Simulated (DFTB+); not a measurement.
Run report: CH5GaO2S, geometry relaxation (part 1 of 4)

System: CH5GaO2S, SMILES C[O][Ga]([OH])[SH].
Method: GFN1-xTB, R-SCC, dispersion built in (DFTB+ 25.1).

The geometry comes from this level: GFN2-xTB.

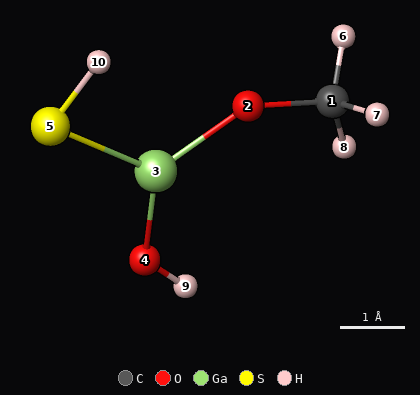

**Figure 1.** The structure as given in the input (ball-and-stick view, seen at a tilt; atoms are numbered from 1 in the order of the input). Sticks mark near contacts. Bond lengths as drawn: C–H 1.09 Å, C–O 1.41 Å, Ga–O 1.74 to 1.77 Å, Ga–S 2.20 Å, H–O 0.96 Å and H–S 1.33 Å.

## The input (dftb_in.hsd)
```
Geometry = GenFormat {
  10 C
  C O Ga S H
     1  1     -0.556720     -1.605390     -0.450310
     2  2      0.078620     -0.353000     -0.591350
     3  3      0.370110      1.113910      0.355830
     4  2     -0.177510      1.431600      1.979260
     5  4      1.545960      2.587650     -0.769360
     6  5     -1.231730     -1.746490     -1.298320
     7  5      0.200620     -2.393100     -0.456610
     8  5     -1.135350     -1.680220      0.475050
     9  5     -0.676480      0.875340      2.574440
    10  5      1.582490      1.769710     -1.818630
}

Driver = GeometryOptimisation {
  Optimiser = FIRE {}
  MaxSteps = 100
  Convergence {
    GradElem = 0.001
  }
  AppendGeometries = Yes
}

Hamiltonian = xTB {
  Method = "GFN1-xTB"
}

Analysis {
  PrintForces = Yes
}

Options {
  WriteResultsTag = Yes
}

ParserOptions {
  ParserVersion = 14
}
```

Hardware: 1 thread of Intel Xeon @ 2.50GHz (Skylake/Cascade Lake), 64 GiB of memory available, shared host.

Run as:
```bash
dftb+ > dftb.out
```

## Log
```
|  DFTB+ development version (commit: a23bfb2)

Reading input file 'dftb_in.hsd'
Parser version: 14

--------------------------------------------------------------------------------

Processed input in HSD format written to 'dftb_pin.hsd'

Starting initialization...
--------------------------------------------------------------------------------
OpenMP threads:              1
Chosen random seed:          1628735924
Current stacksize:           unlimited
Mode:                        Geometry optimisation relaxation
Self consistent charges:     Yes
SCC-tolerance:                 0.100000E-04
Max. scc iterations:                    100
Shell resolved Hubbard:      Yes
Spin polarisation:           No
Nr. of up electrons:            15.000000
Nr. of down electrons:          15.000000
Periodic boundaries:         No
Electronic solver:           Relatively robust
Mixer:                       Broyden mixer
Mixing parameter:                  0.200000
Nr. of chrg. vec. in memory:            100
Max. SCC-cycles:                        100
Max. nr. of geometry steps:             100
tblite library version:      0.3.0
-> parametrization:          GFN1-xTB
-> repulsion:                Yes
-> dispersion:               Yes
-> halogen bonding:          Yes
-> electrostatics:           Yes
   -> isotropic:             Yes
   -> anisotropic:           No
   -> third-order:           Yes
Electronic temperature:              0.950045E-03 H      0.258520E-01 eV
Initial charges:             Set automatically (system chrg:   0.000E+00)
Included shells:             C:  s, p
                             O:  s, p
                            Ga:  s, p, d
                             S:  s, p, d
                             H:  s, s2
Extra options:
                             Mulliken analysis
                             Force calculation
Force type                   original

--------------------------------------------------------------------------------

***  Geometry step: 0

 iSCC Total electronic   Diff electronic      SCC error
    1   -0.19106528E+02    0.00000000E+00    0.13823758E+01
    2   -0.19293033E+02   -0.19106528E+02    0.97066625E+00
    3   -0.19290593E+02   -0.18650487E+00    0.62226438E+00
    4   -0.19047891E+02    0.24393530E-02    0.13425045E+01
    5   -0.19409933E+02    0.24270263E+00    0.25937539E+00
    6   -0.19419730E+02   -0.36204209E+00    0.14451212E+00
    7   -0.19423933E+02   -0.97973136E-02    0.82752453E-01
    8   -0.19427117E+02   -0.42028742E-02    0.37516160E-01
    9   -0.19427747E+02   -0.31839117E-02    0.16407320E-01
   10   -0.19427846E+02   -0.62991438E-03    0.87778370E-02
   11   -0.19427857E+02   -0.98984784E-04    0.58796544E-02
   12   -0.19427865E+02   -0.11412869E-04    0.29297809E-02
   13   -0.19427868E+02   -0.78662941E-05    0.15119357E-02
   14   -0.19427869E+02   -0.30815996E-05    0.63386997E-03
   15   -0.19427869E+02   -0.92821835E-06    0.17616798E-03
   16   -0.19427869E+02   -0.10053042E-06    0.11469421E-03
   17   -0.19427869E+02   -0.46223256E-08    0.97078661E-05

Total Energy:                      -19.3193046747 H         -525.7050 eV
Extrapolated to 0K:                -19.3193046747 H         -525.7050 eV
Total Mermin free energy:          -19.3193046747 H         -525.7050 eV
Force related energy:              -19.3193046747 H         -525.7050 eV

total energy  -1.9319305E+01 H       energy change -1.9319305E+01 H
gradient norm  3.0122244E-02 H/a0    max. gradient  1.3961800E-02 H/a0
step length    0.0000000E+00 a0      max. step      0.0000000E+00 a0

--------------------------------------------------------------------------------

***  Geometry step: 1

 iSCC Total electronic   Diff electronic      SCC error
    1   -0.19427880E+02    0.00000000E+00    0.90637566E-04
    2   -0.19427880E+02   -0.10605487E-04    0.32104904E-04
    3   -0.19427880E+02   -0.25444997E-08    0.13743351E-04
    4   -0.19427880E+02   -0.46135540E-09    0.43365520E-05

Total Energy:                      -19.3193137301 H         -525.7053 eV
Extrapolated to 0K:                -19.3193137301 H         -525.7053 eV
Total Mermin free energy:          -19.3193137301 H         -525.7053 eV
Force related energy:              -19.3193137301 H         -525.7053 eV

total energy  -1.9319314E+01 H       energy change -9.0553665E-06 H
gradient norm  3.0002711E-02 H/a0    max. gradient  1.3894022E-02 H/a0
step length    3.0122244E-04 a0      max. step      1.3961800E-04 a0

--------------------------------------------------------------------------------

***  Geometry step: 2

 iSCC Total electronic   Diff electronic      SCC error
    1   -0.19427901E+02    0.00000000E+00    0.17998252E-03
    2   -0.19427901E+02   -0.21093581E-04    0.59036078E-04
    3   -0.19427901E+02   -0.10181754E-07    0.29599514E-04
    4   -0.19427901E+02   -0.16981581E-08    0.99224491E-05

Total Energy:                      -19.3193316974 H         -525.7058 eV
Extrapolated to 0K:                -19.3193316974 H         -525.7058 eV
Total Mermin free energy:          -19.3193316974 H         -525.7058 eV
Force related energy:              -19.3193316974 H         -525.7058 eV

total energy  -1.9319332E+01 H       energy change -1.7967290E-05 H
gradient norm  2.9765017E-02 H/a0    max. gradient  1.3759129E-02 H/a0
step length    6.0124938E-04 a0      max. step      2.7854579E-04 a0

--------------------------------------------------------------------------------

***  Geometry step: 3

 iSCC Total electronic   Diff electronic      SCC error
    1   -0.19427932E+02    0.00000000E+00    0.26530868E-03
    2   -0.19427932E+02   -0.31345913E-04    0.87469339E-04
    3   -0.19427932E+02   -0.22768162E-07    0.45375723E-04
    4   -0.19427932E+02   -0.37777035E-08    0.15473040E-04
    5   -0.19427932E+02   -0.26782487E-09    0.43762048E-05

Total Energy:                      -19.3193582924 H         -525.7065 eV
Extrapolated to 0K:                -19.3193582924 H         -525.7065 eV
Total Mermin free energy:          -19.3193582924 H         -525.7065 eV
Force related energy:              -19.3193582924 H         -525.7065 eV

total energy  -1.9319358E+01 H       energy change -2.6595060E-05 H
gradient norm  2.9408937E-02 H/a0    max. gradient  1.3557630E-02 H/a0
step length    8.9889793E-04 a0      max. step      4.1607577E-04 a0

--------------------------------------------------------------------------------

***  Geometry step: 4

 iSCC Total electronic   Diff electronic      SCC error
    1   -0.19427974E+02    0.00000000E+00    0.36215514E-03
    2   -0.19427974E+02   -0.41241260E-04    0.11697170E-03
    3   -0.19427974E+02   -0.39451077E-07    0.53586584E-04
    4   -0.19427974E+02   -0.66006720E-08    0.18778628E-04
    5   -0.19427974E+02   -0.40583004E-09    0.52247258E-05

Total Energy:                      -19.3193930945 H         -525.7074 eV
Extrapolated to 0K:                -19.3193930945 H         -525.7074 eV
Total Mermin free energy:          -19.3193930945 H         -525.7074 eV
Force related energy:              -19.3193930945 H         -525.7074 eV

total energy  -1.9319393E+01 H       energy change -3.4802080E-05 H
gradient norm  2.8937861E-02 H/a0    max. gradient  1.3290648E-02 H/a0
step length    1.1929807E-03 a0      max. step      5.5148402E-04 a0

--------------------------------------------------------------------------------

***  Geometry step: 5

 iSCC Total electronic   Diff electronic      SCC error
    1   -0.19428024E+02    0.00000000E+00    0.44926202E-03
    2   -0.19428024E+02   -0.50655985E-04    0.14412746E-03
    3   -0.19428024E+02   -0.60648897E-07    0.66648627E-04
    4   -0.19428024E+02   -0.10145932E-07    0.23282816E-04
    5   -0.19428024E+02   -0.62722805E-09    0.64941503E-05

Total Energy:                      -19.3194355538 H         -525.7086 eV
Extrapolated to 0K:                -19.3194355538 H         -525.7086 eV
Total Mermin free energy:          -19.3194355538 H         -525.7086 eV
Force related energy:              -19.3194355538 H         -525.7086 eV

total energy  -1.9319436E+01 H       energy change -4.2459335E-05 H
gradient norm  2.8353554E-02 H/a0    max. gradient  1.2959563E-02 H/a0
step length    1.4823406E-03 a0      max. step      6.8403360E-04 a0

--------------------------------------------------------------------------------

***  Geometry step: 6

 iSCC Total electronic   Diff electronic      SCC error
    1   -0.19428084E+02    0.00000000E+00    0.53373561E-03
    2   -0.19428084E+02   -0.59467442E-04    0.16999875E-03
    3   -0.19428084E+02   -0.85605571E-07    0.79279214E-04
    4   -0.19428084E+02   -0.14312445E-07    0.27786258E-04
    5   -0.19428084E+02   -0.89019281E-09    0.77454872E-05

Total Energy:                      -19.3194850006 H         -525.7099 eV
Extrapolated to 0K:                -19.3194850006 H         -525.7099 eV
Total Mermin free energy:          -19.3194850006 H         -525.7099 eV
Force related energy:              -19.3194850006 H         -525.7099 eV

total energy  -1.9319485E+01 H       energy change -4.9446777E-05 H
gradient norm  2.7659030E-02 H/a0    max. gradient  1.2566140E-02 H/a0
step length    1.7658330E-03 a0      max. step      8.1297924E-04 a0

--------------------------------------------------------------------------------

***  Geometry step: 7

 iSCC Total electronic   Diff electronic      SCC error
    1   -0.19428159E+02    0.00000000E+00    0.68648525E-03
    2   -0.19428159E+02   -0.75228929E-04    0.21623344E-03
    3   -0.19428159E+02   -0.14131808E-06    0.10224564E-03
    4   -0.19428159E+02   -0.23618931E-07    0.35686809E-04
    5   -0.19428159E+02   -0.14799078E-08    0.99831290E-05

Total Energy:                      -19.3195469454 H         -525.7116 eV
Extrapolated to 0K:                -19.3195469454 H         -525.7116 eV
Total Mermin free energy:          -19.3195469454 H         -525.7116 eV
Force related energy:              -19.3195469454 H         -525.7116 eV

total energy  -1.9319547E+01 H       energy change -6.1944753E-05 H
gradient norm  2.6765943E-02 H/a0    max. gradient  1.2060451E-02 H/a0
step length    2.2769907E-03 a0      max. step      1.0451482E-03 a0

--------------------------------------------------------------------------------

***  Geometry step: 8

 iSCC Total electronic   Diff electronic      SCC error
    1   -0.19428253E+02    0.00000000E+00    0.86962401E-03
    2   -0.19428253E+02   -0.93318906E-04    0.27031231E-03
    3   -0.19428253E+02   -0.22657927E-06    0.12986295E-03
    4   -0.19428253E+02   -0.37836756E-07    0.45399596E-04
    5   -0.19428253E+02   -0.23947031E-08    0.12707682E-04
    6   -0.19428253E+02   -0.19007373E-09    0.19574640E-05

Total Energy:                      -19.3196227891 H         -525.7137 eV
Extrapolated to 0K:                -19.3196227891 H         -525.7137 eV
Total Mermin free energy:          -19.3196227891 H         -525.7137 eV
Force related energy:              -19.3196227891 H         -525.7137 eV

total energy  -1.9319623E+01 H       energy change -7.5843691E-05 H
gradient norm  2.5633401E-02 H/a0    max. gradient  1.1419835E-02 H/a0
step length    2.8963438E-03 a0      max. step      1.3241536E-03 a0

--------------------------------------------------------------------------------

***  Geometry step: 9

 iSCC Total electronic   Diff electronic      SCC error
    1   -0.19428366E+02    0.00000000E+00    0.10934662E-02
    2   -0.19428367E+02   -0.11346399E-03    0.33136788E-03
    3   -0.19428367E+02   -0.35264206E-06    0.16488679E-03
    4   -0.19428367E+02   -0.59024785E-07    0.54426548E-04
    5   -0.19428367E+02   -0.37539216E-08    0.15704977E-04
    6   -0.19428367E+02   -0.30012259E-09    0.24622331E-05

Total Energy:                      -19.3197134200 H         -525.7162 eV
Extrapolated to 0K:                -19.3197134200 H         -525.7162 eV
Total Mermin free energy:          -19.3197134200 H         -525.7162 eV
Force related energy:              -19.3197134200 H         -525.7162 eV

total energy  -1.9319713E+01 H       energy change -9.0630976E-05 H
gradient norm  2.4216842E-02 H/a0    max. gradient  1.0683833E-02 H/a0
step length    3.6395878E-03 a0      max. step      1.6552326E-03 a0

--------------------------------------------------------------------------------

***  Geometry step: 10

 iSCC Total electronic   Diff electronic      SCC error
    1   -0.19428502E+02    0.00000000E+00    0.13491616E-02
    2   -0.19428502E+02   -0.13496911E-03    0.39960153E-03
    3   -0.19428502E+02   -0.53586203E-06    0.20432498E-03
    4   -0.19428502E+02   -0.89562935E-07    0.67554686E-04
    5   -0.19428502E+02   -0.57885288E-08    0.19514558E-04
    6   -0.19428502E+02   -0.46394533E-09    0.30514987E-05

Total Energy:                      -19.3198187763 H         -525.7190 eV
Extrapolated to 0K:                -19.3198187763 H         -525.7190 eV
Total Mermin free energy:          -19.3198187763 H         -525.7190 eV
Force related energy:              -19.3198187763 H         -525.7190 eV

total energy  -1.9319819E+01 H       energy change -1.0535622E-04 H
gradient norm  2.2466593E-02 H/a0    max. gradient  1.0082022E-02 H/a0
step length    4.5215606E-03 a0      max. step      2.0420503E-03 a0

--------------------------------------------------------------------------------

***  Geometry step: 11

 iSCC Total electronic   Diff electronic      SCC error
    1   -0.19428659E+02    0.00000000E+00    0.16426979E-02
    2   -0.19428660E+02   -0.15651100E-03    0.47181252E-03
    3   -0.19428660E+02   -0.79238298E-06    0.25014380E-03
    4   -0.19428660E+02   -0.13218231E-06    0.82804830E-04
    5   -0.19428660E+02   -0.87204484E-08    0.23936218E-04
    6   -0.19428660E+02   -0.70097528E-09    0.37293803E-05

Total Energy:                      -19.3199372416 H         -525.7222 eV
Extrapolated to 0K:                -19.3199372416 H         -525.7222 eV
Total Mermin free energy:          -19.3199372416 H         -525.7222 eV
Force related energy:              -19.3199372416 H         -525.7222 eV

total energy  -1.9319937E+01 H       energy change -1.1846538E-04 H
gradient norm  2.0331772E-02 H/a0    max. gradient  9.3209078E-03 H/a0
step length    5.5540741E-03 a0      max. step      2.4850520E-03 a0

--------------------------------------------------------------------------------

***  Geometry step: 12

 iSCC Total electronic   Diff electronic      SCC error
    1   -0.19428836E+02    0.00000000E+00    0.19713696E-02
    2   -0.19428837E+02   -0.17585168E-03    0.54307475E-03
    3   -0.19428837E+02   -0.11374190E-05    0.30226378E-03
    4   -0.19428837E+02   -0.18923561E-06    0.10016536E-03
    5   -0.19428837E+02   -0.12817644E-07    0.28937192E-04
    6   -0.19428837E+02   -0.10334311E-08    0.44849684E-05

Total Energy:                      -19.3200648745 H         -525.7257 eV
Extrapolated to 0K:                -19.3200648745 H         -525.7257 eV
Total Mermin free energy:          -19.3200648745 H         -525.7257 eV
Force related energy:              -19.3200648745 H         -525.7257 eV

total energy  -1.9320065E+01 H       energy change -1.2763285E-04 H
gradient norm  1.7765437E-02 H/a0    max. gradient  8.3644338E-03 H/a0
step length    6.7424583E-03 a0      max. step      2.9787666E-03 a0

--------------------------------------------------------------------------------

***  Geometry step: 13
```

Cost: the DFTB+ run behind this (10 atoms in its input) took 1.1 s on one thread of Intel Xeon Platinum 8259CL (Skylake/Cascade Lake). The machine was shared with other jobs.
